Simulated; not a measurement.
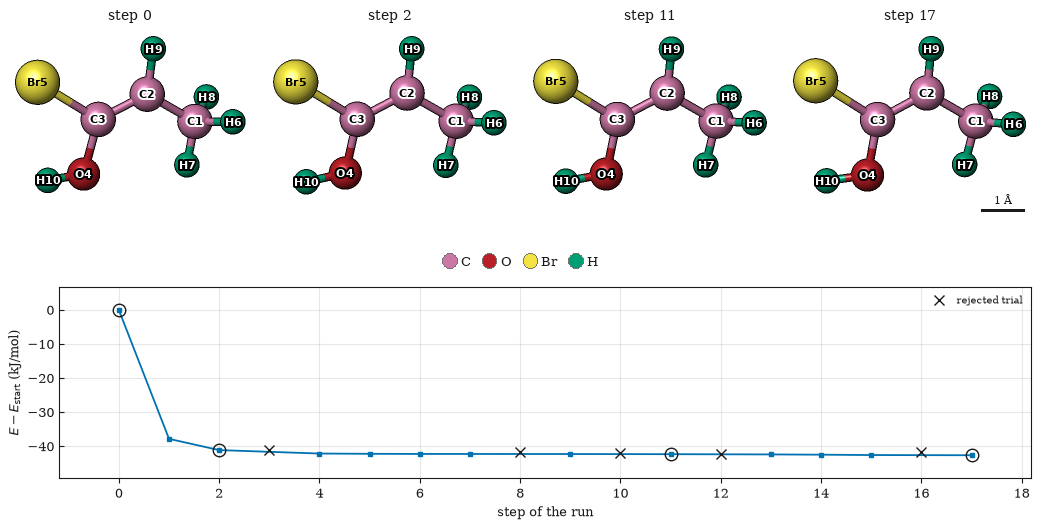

Frames of a relaxation of C₃H₅BrO (coarse preliminary run), marked on the history of the run. The picture is a ball-and-stick view, seen at a tilt.

The start comes from a force field.

Theory: RKS PBE-D4/def2-SVP.

Input
```yaml
crystal:
  periodic: [false, false, false]
  atoms:
    - {symbol: C, position_ang: [-1.171800, -0.816700, 0.100500]}
    - {symbol: C, position_ang: [-0.268700, 0.281700, 0.540200]}
    - {symbol: C, position_ang: [0.864200, 0.583100, -0.066700]}
    - {symbol: O, position_ang: [1.389500, -0.083100, -1.176500]}
    - {symbol: Br, position_ang: [2.025500, 1.914000, 0.571800]}
    - {symbol: H, position_ang: [-2.191000, -0.304200, -0.139700]}
    - {symbol: H, position_ang: [-0.851100, -1.301500, -0.799800]}
    - {symbol: H, position_ang: [-1.325000, -1.490000, 0.879800]}
    - {symbol: H, position_ang: [-0.562900, 0.855600, 1.468700]}
    - {symbol: H, position_ang: [2.174500, 0.309700, -1.375300]}
basis:
  gaussian: {orbitals: def2-SVP}
hamiltonian: {xc: pbe, dispersion: d4}
relax: {f_tol: 0.03, max_steps: 200}
```

Run as
```bash
dft run in.yaml --threads 4 --pin off --events-out ev --progress --plain --max-ram 10444MiB
```

**What happens along the run?**

After 12 accepted moves (17 points after the start) the energy has fallen by 42.6 kJ/mol. The largest force component goes from 4.9 to 0.027 eV/Å. The line search rejected the trial steps at points 3, 8, 10, 12, 16 of the run, counted from 0. The forces were under the threshold at step 6 (counted from 0), but the run went on from there. The largest move after the best rigid fit is that of O4, 0.20 Å. Largest moves by element: O 0.20 Å, H 0.15 Å, Br 0.07 Å, C 0.04 Å. Among the contacts that change: O4–H10 0.900 → 0.976 Å, C1–H8 1.041 → 1.111 Å, C1–H6 1.166 → 1.112 Å, C3–Br5 1.878 → 1.926 Å. Among the angles between lasting bonds that change: C2–C1–H6 105.5° → 111.3°, H7–C1–H8 112.4° → 108.3°, O4–C3–Br5 112.1° → 114.3°. Among other motions, groups turn about C3–O4 by about 25°. From step 0 to 2: H8 moves most (0.08 Å), energy −41.1 kJ/mol. From step 2 to 11: O4 moves most (0.09 Å), energy −1.19 kJ/mol. From step 11 to 17: O4 moves most (0.11 Å), energy −0.31 kJ/mol.

Timing: the run behind this (10 atoms in its input) took 21 s of wall time on 4 threads of Arm Neoverse V2. The host was shared with other jobs. The program was a development build.
